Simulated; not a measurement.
Run report: LuHg, single-point calculation

LuHg (slab, 8 atoms in the cell), set up with DFT, PBEsol, plane waves, PAW.

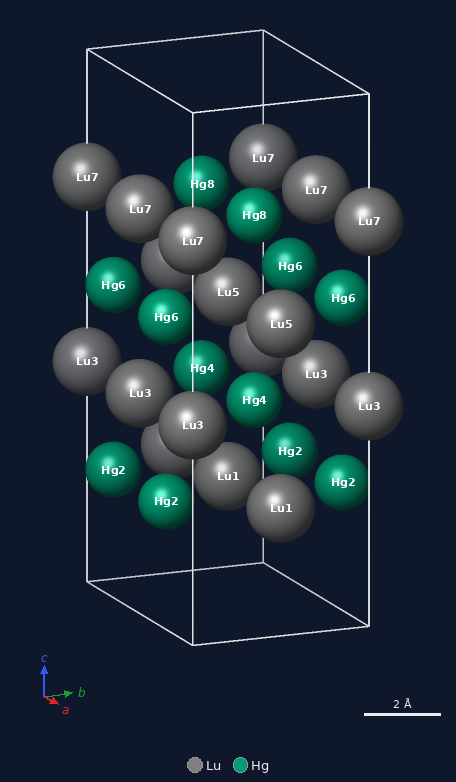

*The structure (spheres-only view of the 2 × 1 repeat of the cell, with the vacuum cut short, seen slightly off an axis; atoms are numbered from 1 in the order of the input). An atom can appear more than once, as a periodic image.*

Input file:
```yaml
crystal:
  lattice:
    - [3.5896664627, 0.0, 0.0]
    - [0.0, 5.076554996, 0.0]
    - [0.0, 0.0, 22.614832494]
  atoms:
    - { symbol: Lu, position: [0.0, 0.5, 0.3319495498] }
    - { symbol: Hg, position: [0.5, 0.0, 0.3323853048] }
    - { symbol: Lu, position: [0.0, 0.0, 0.4443016302] }
    - { symbol: Hg, position: [0.5, 0.5, 0.4436800811] }
    - { symbol: Lu, position: [0.0, 0.5, 0.5556983513] }
    - { symbol: Hg, position: [0.5, 0.0, 0.556319921] }
    - { symbol: Lu, position: [0.0, 0.0, 0.6680504845] }
    - { symbol: Hg, position: [0.5, 0.5, 0.6676146773] }
basis:
  ecutwfc: 420
kpoints:
  mp_grid: { grid: [10, 7, 1] }
hamiltonian:
  xc: pbesol
scf:
  occupations: { method: gaussian, width: 0.1 }
  max_iter: 75
output:
  forces: true
  eigenvalues: true
efield:
  axis: 3
  dipole_correction: true
  ramp_width: 0.04
accuracy: 2.5
```

Run on 4 threads of Arm Neoverse V1, 24 GiB of memory available, shared host.

Launch command:
```bash
dft run input.yaml --threads 4 --pin off --max-ram 10240MiB --backend cpu --events-out ev --progress --plain --runs-dir out
```

Log:
```
Error: YAML parse error: error: line 31 column 1: unknown variant `2.5`, expected one of low, medium, high
  --> <input>:31:1
   |
29 |   dipole_correction: true
30 |   ramp_width: 0.04
31 | accuracy: 2.5
   | ^ unknown variant `2.5`, expected one of low, medium, high
```

Outcome:

```csv
quantity,value
outcome,refused by the program
```

Diagnosis:

The input was spoiled on purpose: a value of the wrong type (`accuracy`). The program refused the input: “YAML parse error: error: line 31 column 1: unknown variant `2.5`, expected one of low, medium, high --> <input>:31:1 | 29 | dipole_correction: true 30 | ramp_width: 0.04 31 | accuracy: 2.5 | ^ unknown variant `2.5`, expected one of low, medium, high”

Cost: the run behind this (8 atoms in its input) lasted 0.02 s of wall time on 4 threads of Arm Neoverse V1. The machine was shared, so the time is rough. The program was a development build.
